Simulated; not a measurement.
# Molecular dynamics of a frame of liquid 80SiO2-20Li2O (mol %) from 1800 K, run at 900 K (75 atoms), part 2 of 3

Wanted: a short trajectory of a frame of liquid 80SiO2-20Li2O (mol %) from 1800 K, run at 900 K (75 atoms) with its pair distributions.

Kohn-Sham DFT, PBE, PAW (set soft_2), plane waves.

The cell: 20 Si, 10 Li and 45 O. The network of bonds at the start is that of the classical potential that made the cell. The cell was made at 1800 K but the dynamics is set to 900 K: the trajectory isn't one at 1800 K. Only the Γ point is sampled, in a cell whose shortest periodic width is 10 Å.

So far. Step 2 (Dynamics started at 900 K): Over the second half of 200 fs the temperature averages 1636 K with swings of 103 K r.m.s. The conserved energy stays within 0.62 meV/atom, peak to peak. From first frame to last Li has the largest mean square displacement, 2.3 Å² at the end; the farthest move is 2.47 Å. The mean temperature of 1636 K lies well off the 900 K of the input: without a thermostat, the energy that the start releases heats the cell.

## 3. Structure statistics late in the run

The g(r) is a mean over the second half; what follows it is taken at the last frame.

Density 2.26 g/cm³, 13.23 Å³ an atom.

Mean of 14 frames. Pair distribution functions g(r), in bins of 0.2 Å:

```
r (Å)  total   O-O  O-Si  O-Li  Si-Si  Si-Li  Li-Li
 1.40   0.09  0.00  0.27  0.03   0.00   0.00   0.00
 1.60   2.88  0.00  8.66  0.61   0.00   0.00   0.00
 1.80   1.52  0.00  3.71  2.12   0.00   0.00   0.00
 2.00   0.39  0.00  0.10  2.23   0.00   0.03   0.26
 2.20   0.28  0.10  0.00  1.37   0.00   0.20   0.59
 2.40   0.53  0.80  0.01  1.06   0.00   0.67   1.06
 2.60   1.25  2.81  0.06  0.69   0.02   1.04   1.58
 2.80   1.21  2.52  0.11  0.50   1.00   1.41   1.08
 3.00   0.94  1.18  0.20  0.50   2.82   2.12   1.12
 3.20   0.87  0.80  0.40  0.64   2.69   1.79   1.75
 3.40   0.91  0.70  1.04  0.89   0.75   1.44   1.85
 3.60   0.88  0.66  1.20  1.02   0.10   0.97   1.39
 3.80   1.00  0.69  1.39  1.33   0.29   0.70   1.26
 4.00   1.12  0.72  1.79  1.17   0.70   0.65   0.50
 4.20   1.17  0.77  1.76  1.30   0.77   0.83   0.48
 4.40   1.04  0.82  1.31  1.23   1.01   0.71   0.52
 4.60   0.95  1.02  0.81  1.04   1.22   0.76   0.75
 4.80   0.93  1.11  0.65  0.95   1.22   1.03   0.93
```

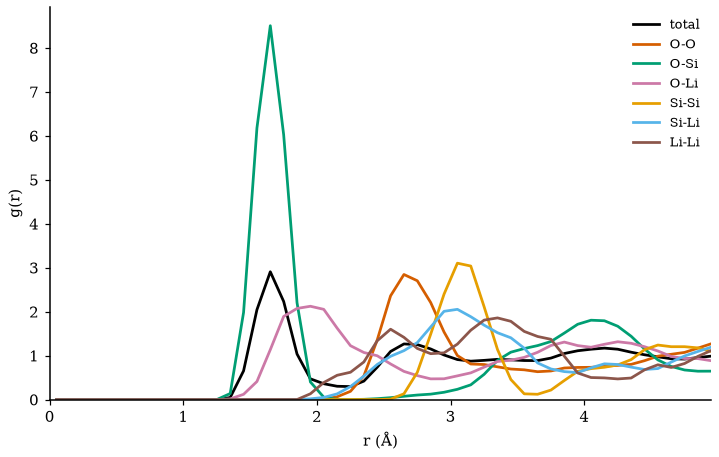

Pair distribution functions, lightly smoothed.

Bonds by pair of elements; cutoffs follow the first minimum of g(r), held within bounds set by covalent radii, and pairs that aren't listed don't count as bonded:

```
pair A-B  cutoff (Å)  bonds  mean length (Å)  spread (Å)  shortest (Å)  B about A  A about B
    O-Si        2.16     80             1.66       0.081          1.49       1.78          4
    O-Li        2.58     40             2.14        0.28          1.66      0.889          4
```

The cutoff for O-Li falls short of the minimum of g(r), so counts run low and odd coordinations can be artefacts.

How many atoms have how many bonded neighbours:

```
element  mean   2   3   4  5
     Li     4   0   1   8  1
      O  2.67  20  20   5  0
     Si     4   0   0  20  0
```

Bond angles (no mean is given where the spread exceeds 20°):

```
  angle  count  mean (°)  spread (°)
 O-Si-O    120       109        10.1
 O-Li-O     61         -           -
Li-O-Si     60         -           -
Si-O-Si     35       140        16.1
Li-O-Li     15         -           -
```

Oxygen atoms by the number of network formers (Si, P, Ge, B, Al, As, Ga) bound to them:

```
network formers bound to O  O atoms  per cent
                         0        0         0
                         1       10      22.2
                         2       35      77.8
```

Network units: each former by its oxygen neighbours and how many of them bridge to another former:

```
former  O neighbours  bridging O  atoms
    Si             4           2      1
    Si             4           3      8
    Si             4           4     11
```

Bond length by coordination (bonds to H left out):

```
element  coordination  atoms  mean bond length (Å)
     Li             3      1                  2.00
     Li             4      8                  2.14
     Li             5      1                  2.18
      O             2     20                  1.69
      O             3     20                  1.85
      O             4      5                  1.99
```

Rings of the network by King's shortest-path rule, up to 12 atoms, one path for each pair of neighbours; H, halogens, alkali and alkaline-earth atoms are left out, and the last column divides by all other atoms, bonded or not:

```
ring size (atoms)  rings  per network atom
                8      1             0.015
               10      6             0.092
               12      5             0.077
```

For some of the pairs, g(r) has its first main peak near 2.7 Å (O-O), 1.6 Å (O-Si), 2.1 Å (O-Li), 3.1 Å (Si-Si) and 3.0 Å (Si-Li). The O-Si-O angle averages 109° with a spread of 10°. 78 % of the oxygens bridge two formers (Si) and 22 % are non-bridging. The commonest Si unit has 4 oxygens, 4 of them shared with other formers (11 of 20 atoms). Rings of 10 atoms are the most common (50 % of those counted); sizes run from 8 to 12, where the search stops.

## 4. Single point at the last frame

The last frame is solved again with fuller output, to read the electronic structure of a thermally displaced geometry.

input.yaml

```yaml
crystal:
  lattice:
    - [9.9741, 0.0, 0.0]
    - [0.0, 9.9741, 0.0]
    - [0.0, 0.0, 9.9741]
  atoms:
    - { symbol: Si, position: [0.18825, 0.48586, 0.51266] }
    - { symbol: Si, position: [0.22454, 0.39192, 0.97029] }
    - { symbol: Si, position: [0.7485, 0.5572, 0.14143] }
    - { symbol: Si, position: [0.89278, 0.05532, 0.99787] }
    [... 65 atom lines left out ...]
    - { symbol: O, position: [0.51823, 0.21226, 0.57566] }
    - { symbol: O, position: [0.98785, 0.08144, 0.87106] }
    - { symbol: O, position: [0.34026, 0.94626, 0.44354] }
    - { symbol: O, position: [0.09153, 0.44011, 0.62272] }
    - { symbol: O, position: [0.71376, 0.81814, 0.79039] }
    - { symbol: O, position: [0.20649, 0.63129, 0.73526] }
kpoints:
  mp_grid: { grid: [1, 1, 1] }
hamiltonian:
  xc: pbe
scf:
  occupations: { method: gaussian, width: 0.025 }
output:
  forces: true
  stress: true
  populations: intrinsic
  dos:
    method: { smearing: { sigma: 0.1 } }
    de: 0.1
    projected: { site_lists: { Li: [Li], O: [O], Si: [Si] } }
  eigenvalues: true
  write_density: true
  write_potential: true
  volumetric_format: npy
```

Run with:

```
> dft run input.yaml --threads 4 --pin off --max-ram 8192MiB --backend cpu --events-out ev --progress --plain --runs-dir out
```

Numbers of over 12 decimals in the logs are rounded to 6 here.

Log:

```text
[...]
Crystal: 75 atoms, lattice volume = 992.250 Å³
Basis set: ecut = 420 eV, 19381 PW (Γ), exchange–correlation on 144×144×144 points (8 copies of the dense FFT grid, shifted against one another)
Bands: 265, of which v1, the nominal top of the filled ones, is band 190 counted from 1 (189 counted from 0)
Symmetry: 1 space group operations
[...]
k-points: 1
[...]
SCF iter   1: F=—  HF=-40363.137808 eV  |F-HF|=—  |Δ(HF+E_count)|=         —  Δρ=2.90e-3  dr2=1.33e-1  ethr=1.77e-3  ⟨swp⟩=6.0  Hψ=1258  notcnv=0  defer=35
[...]
SCF iter   9: F=-40363.115178 eV  HF=-40363.115178 eV  |F-HF|=5.82e-9  |Δ(HF+E_count)|=   2.59e-7  Δρ=3.06e-6  dr2=8.91e-8  ethr=2.63e-11  ⟨swp⟩=20.0  Hψ=2289  notcnv=0
SCF 1 converged in 9 iterations: F = -40363.115178 eV  dr2 = 8.91e-8
[...]
WARN: The input density's exchange-correlation potential varies sharply where the density is thin. Do not read a vacuum level from v_tot or v_xc, or from such a field of the output density. On a cell that repeats whose density bears no net charge and no dipole along the vacuum's axis use v_es (v_loc + v_h of the components); [...]
SCF converged after 9 iterations
Free energy (F): -40363.115178 eV
[...]
Internal energy: -40363.115178 eV  (E = F + TS)
E sigma→0 (E₀):  -40363.115178 eV
Fermi energy:    4.885025 eV
[...]
--- Forces (eV/Å), atoms counted from 1 ---
  atom   1  Si     5.79359519     0.13105563    -3.56857303
  atom   2  Si     1.87608323    -3.67368357     1.24323361
  atom   3  Si     0.68650792     1.85605960     2.68425650
  atom   4  Si     0.47621125    -4.96725400    -2.33545149
  atom   5  Si    -3.47737391    -4.51403090    -1.66679393
  atom   6  Si    -0.30928285    -1.95244470     0.29867964
  atom   7  Si    -1.88509448    -1.60779987    -2.27330992
  atom   8  Si    -0.67013032     0.35425397     1.90294362
  atom   9  Si     3.40640718     2.40554418     0.16394367
  atom  10  Si    -0.26837355    -4.77089672     1.52184692
  atom  11  Si     2.79612652     1.19626205     0.72986734
  atom  12  Si    -4.93839957     0.73413698     0.24816861
  atom  13  Si     1.35716215     1.19167343    -0.64490556
  atom  14  Si    -1.85919089     0.64026812    -3.16010898
[...]
atom  74  O      1.12211255    -0.19242668     0.58179534
  atom  75  O     -4.14549548    -2.86297255    -1.75166958
  max |Σ_I F_I| component: 1.48e-4 eV/Å
--- Stress (GPa, compression-positive) ---
       -4.694263       1.667558       1.815713
        1.667557       2.989380       2.359157
        1.815711       2.359156       2.502414
  P = ⅓ Tr σ = 0.2658 GPa (2.658 kbar)
--- Band table (eV) ---
[...]
--- intrinsic populations: 75 sites ---
  site symbol       q [e]
     0     Si      2.2806
     1     Si      2.3019
     2     Si      2.3075
[...]
74      O      6.8874
  spilling = 0.000000 (of n_electrons = 380.000000)
```

Run time: 9 s. Hardware: 4 threads of Arm Neoverse V2, shared host; peak memory 1.1 GiB.

The program notes that the exchange-correlation potential is rough where the density is thin.

The run gave:

| Property | Result |
| --- | --- |
| free energy | -40363.1152 eV |
| free energy per atom | -538.1749 eV/atom |
| SCF cycles | 9 |
| pressure | 0.2658 GPa |
| r.m.s. force component | 1.974 eV/Å |
| longest force | 7.129 eV/Å |
| Fermi energy | 4.885 eV |
| gap (highest filled to lowest empty level) | 2.53 eV |

Length of the force by element:

```
element  coordination  atoms  mean length of the force (eV/Å)  spread  least  most
     Li           all     10                             1.40   0.614  0.778  2.95
      O           all     45                             2.80    1.75  0.495  7.13
     Si           all     20                             4.03    1.39   1.92  6.81
```

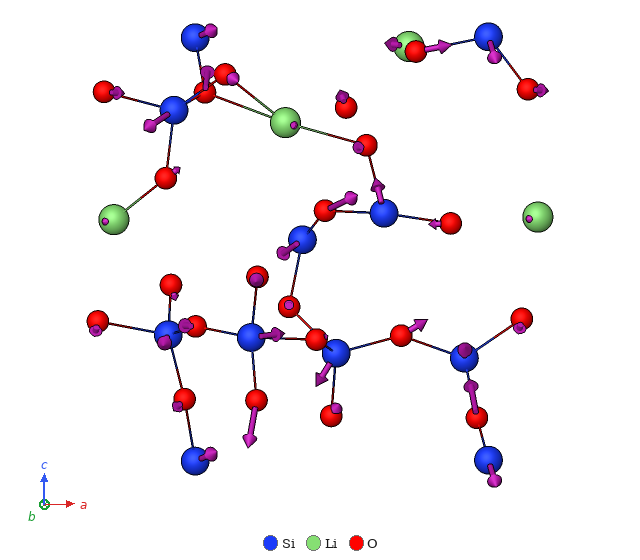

Forces as arrows; the longest in the cell is 7.13 eV/Å. Drawn is a slice 5 Å thick, seen along the normal of the ac plane. Bonds to atoms that aren't drawn are left out.

Intrinsic-atomic-orbital charges by element:

```
element  coordination  atoms  mean charge (e)  spread  least    most
     Li           all     10            0.812  0.0183  0.775   0.840
      O           all     45           -0.923  0.0787  -1.13  -0.823
     Si           all     20             1.67  0.0566   1.52    1.75
```

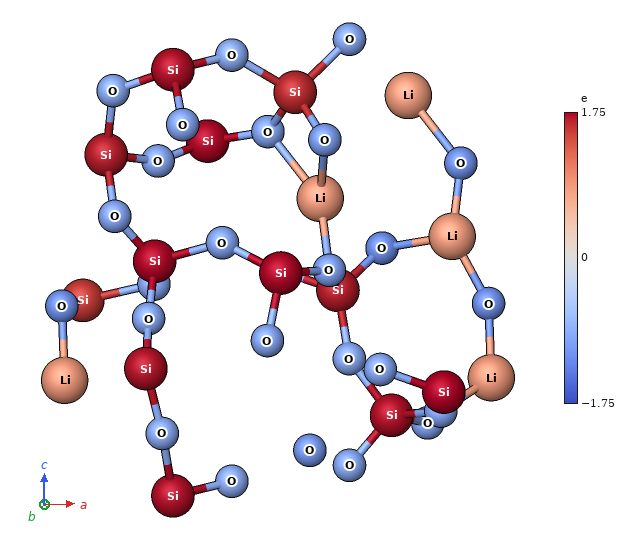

Atoms coloured by intrinsic-atomic-orbital charge. Drawn is a slice 5 Å thick, seen along the normal of the ac plane. Bonds to atoms that aren't drawn are left out.

States in the cell by windows of 1 eV, zero at the Fermi level; the larger projections on atomic orbitals stand beside the total:

```
from (eV)  to (eV)  total   O p  Si p  Si s
      -14      -13    0.0   0.0   0.0   0.0
      -13      -12    4.1   2.7   0.2   1.0
      -12      -11    8.9   5.9   0.5   1.9
      -11      -10   12.9   8.9   1.3   1.9
      -10       -9   12.5   9.1   2.0   0.9
       -9       -8   22.7  17.2   4.2   0.6
       -8       -7   18.9  14.9   2.6   0.3
       -7       -6   35.6  29.8   3.1   0.3
       -6       -5   45.8  40.8   2.2   0.3
       -5       -4   46.7  43.3   1.3   0.2
       -4       -3   35.4  33.3   0.8   0.1
       -3       -2   21.3  20.0   0.6   0.0
       -2       -1    5.3   4.9   0.2   0.0
       -1        1    0.0   0.0   0.0   0.0
        1        2    2.0   0.2   0.1   0.5
        2        3    4.7   0.9   1.1   1.4
        3        4   16.8   2.7   5.5   3.2
        4        5   21.7   2.9   8.3   2.6
```

Between -26 and -14 eV lie 90 more states.

The stored curve holds about 360 of the 380 electrons; the rest, give or take the few that broadening carries across the Fermi level, lie in deeper levels below its range.

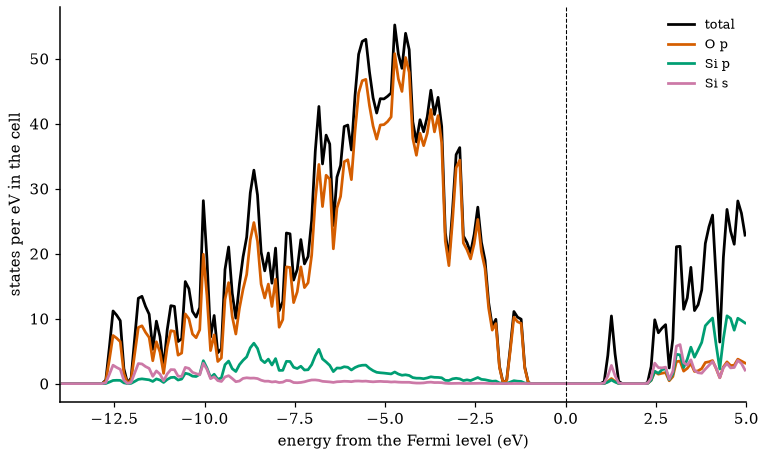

Total and projected density of states, with the broadening of the input.

The levels nearest the highest filled one (over half full), pooled over k-points and spins:

```
level less the highest filled one (eV)  occupation
                                 -1.11           2
                                 -1.00           2
                                -0.908           2
                                -0.698           2
                                -0.185           2
                                     0           2
                                  2.53           0
                                  3.76           0
                                  3.99           0
                                  4.32           0
                                  4.37           0
                                  4.47           0
```

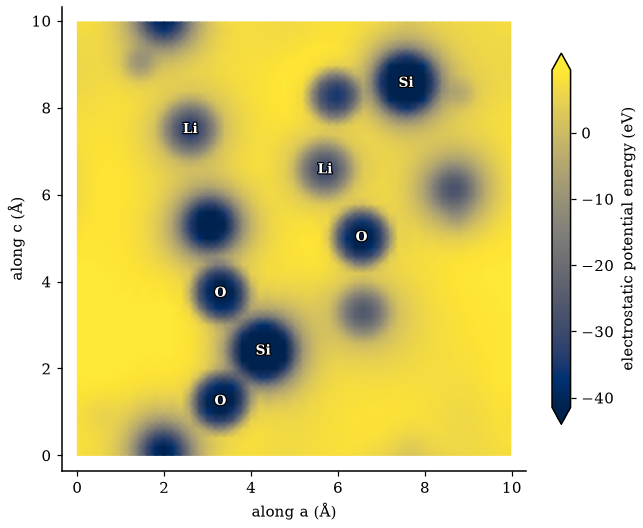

Electrostatic potential energy in the ac plane at fractional y = 0.554, with atoms of Si and Li and O within 0.2 Å of it. With pseudopotentials it is smooth inside the atoms' cores, unlike the true potential. The map starts off the cell's origin, so that atoms lie inside it.

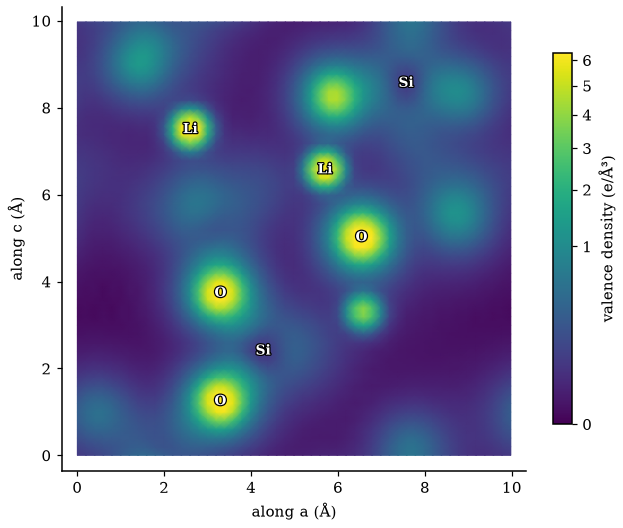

Valence density in the ac plane at fractional y = 0.554, with atoms of Si and Li and O within 0.2 Å of it. It is the smooth field of the valence electrons, not physical close to the nuclei. The map starts off the cell's origin, so that atoms lie inside it. The colour scale is stretched toward low values.

Mean intrinsic-atomic-orbital charges: Li +0.81, O -0.92, Si +1.67 e.

A closer look about O31, which bears the longest force: 10 atoms, nearest first, numbered in the order of the input, with positions taken from that point.

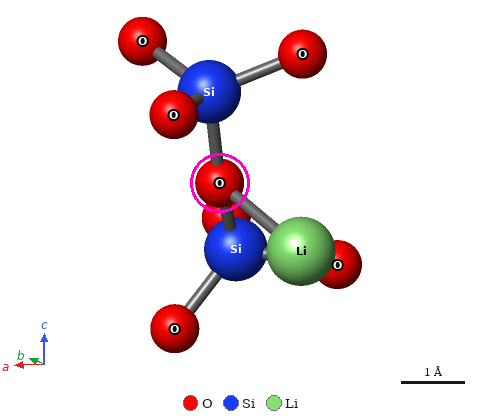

The atoms of the table, within 2.7 Å (arrows a, b, c point along x, y, z); some may hide others; the central atom is ringed.

```
atom      x      y      z  distance (Å)  bonds  intrinsic-atomic-orbital charge (e)     Fx     Fy  Fz (eV/Å)
 O31   0.00   0.00   0.00          0.00      3                                -0.94  -0.39   6.03       3.79
 Si4   0.19  -1.17  -0.90          1.49      4                                 1.72   0.48  -4.97      -2.34
Si10  -0.22   1.01   1.32          1.68      4                                 1.74  -0.27  -4.77       1.52
Li26  -1.57   0.43  -1.25          2.05      3                                 0.83  -1.91   2.25       0.10
 O64  -1.52  -1.27  -1.23          2.33      3                                -0.94   3.53  -1.09       0.77
 O62  -0.20   2.46   0.75          2.58      3                                -0.94  -0.67   4.09      -1.63
 O45   1.10   0.58   2.27          2.59      3                                -0.86  -0.19   1.68      -1.45
 O71   1.14  -0.91  -2.16          2.61      2                                -0.86   1.93   1.42      -0.29
 O36   0.87  -2.46  -0.17          2.61      2                                -0.88   0.42   0.61      -1.33
 O54  -1.73   0.75   1.88          2.66      2                                -0.88   2.47  -0.33       1.55
```

The column of bonds counts only the pairs O-Si within 2.16 Å, O-Li within 2.58 Å; other neighbours, such as metal atoms beside each other in a compound, aren't counted, and periodic images can show an atom twice.

(Continued in part 3 of 3.)

[Logs are printed without paths, hosts, clocks, repeated set-up lines and the standing remarks that a program may print on its own settings, such as how far it seeks lower states.]

[Hosts, paths, dates, database ids (printed as entryN), source tags and the programs' standing remarks are cut or masked in the printed files.]
